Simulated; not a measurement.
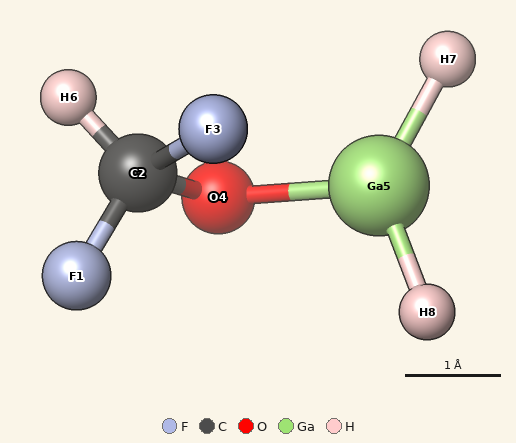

*The structure (ball-and-stick view, seen at a tilt; atoms are numbered from 1 in the order of the input). Sticks mark near contacts.*

Bond lengths as drawn: C–F 1.35 to 1.47 Å, C–H 1.09 Å, C–O 1.30 Å, Ga–H 1.55 Å and Ga–O 1.89 Å.

## CH₃F₂GaO: single-point calculation

The run: single-point calculation of CH₃F₂GaO, multiplicity 2, SMILES FC(F)[O][GaH2]. Method and program: UKS SPW92/def2-TZVPD.

The geometry comes from this level: PBE0-D4/def2-TZVP.

The input:
```yaml
crystal:
  periodic: [false, false, false]
  atoms:
    - {symbol: F, position_ang: [-0.259399, -1.213667, 1.692200]}
    - {symbol: C, position_ang: [0.344724, -0.180098, 1.073513]}
    - {symbol: F, position_ang: [0.962570, -0.801549, -0.105412]}
    - {symbol: O, position_ang: [-0.466660, 0.724675, 0.621499]}
    - {symbol: Ga, position_ang: [-0.510935, 0.428046, -1.243966]}
    - {symbol: H, position_ang: [1.186591, 0.151472, 1.688088]}
    - {symbol: H, position_ang: [0.343205, 1.469098, -2.019002]}
    - {symbol: H, position_ang: [-1.600087, -0.577986, -1.706930]}
basis:
  gaussian: {orbitals: def2-TZVPD}
magnetization: {spin_polarized: true, initial_magnetization: 1}
hamiltonian: {xc: {name: SPW92}}
accuracy: high
scf: {lower_state_search: light}
output: {forces: true}
```

Hardware: 4 threads of Arm Neoverse V2, 23 GiB of memory available, shared host.

Launched with:
```bash
dft run in.yaml --threads 4 --pin off --events-out ev --progress --plain --max-ram 10444MiB
```

Output:
```
Error: a molecule whose nuclei and cores have a total charge of 66 cannot have a net charge of 0 together with 1 unpaired electrons
```

What the run reported:

| quantity | value |
| --- | --- |
| outcome | refused by the program |

Diagnosis:

A setting was made wrong on purpose: the charge and multiplicity don't fit the number of electrons. The program refused the input: “a molecule whose nuclei and cores have a total charge of 66 cannot have a net charge of 0 together with 1 unpaired electrons”

Timing: the run behind this (8 atoms in its input) lasted 0.05 s of wall time on 4 threads of Arm Neoverse V2. The machine was shared, so the time is rough. The program was a development build.
